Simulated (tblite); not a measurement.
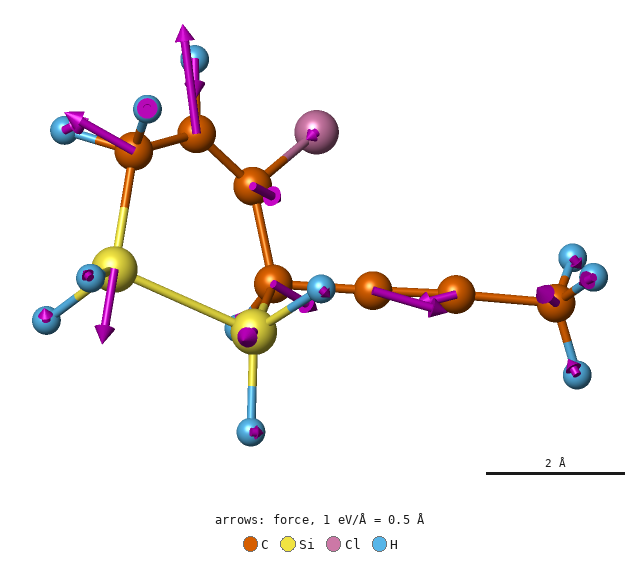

Starting geometry of C₇H₁₁ClSi₂ with the computed forces as purple arrows. Style: ball-and-stick. Shown from a free direction.

These are results of GFN2-xTB geometry optimisation, gas phase (tblite 0.8.0), not measurements. 

### What follows when this structure is relaxed?

It isn't relaxed: the largest force vector, on a C atom, is 3.23 eV/Å. The final displacements have little in common with the starting forces (cosine between the two patterns 0.02). The atom that moves furthest after the best rigid fit is the Cl atom (2.77 Å). Largest moves by element: Cl 2.77 Å, H 2.71 Å, C 1.45 Å, Si 1.19 Å. Near-neighbour distances that change, for instance: C–Si 1.834 → 1.922 Å, C–Si 1.866 → 1.942 Å, C–H 1.138 → 1.081 Å, Si–Si 2.263 → 2.311 Å. Bond angles that change, for instance: Si–Si–H 108.4° → 118.2°, Si–C–C 119.5° → 110.0°, Si–C–H 103.1° → 111.9°. Among other motions, torsion angles change about C–Si by about 90°, C–C by about 85°, C–C by about 60°. The energy falls by 22.4 kcal/mol in 216 geometry steps. Cost: 4.7 s on 1 thread of Arm Neoverse N1, with other jobs on the host.
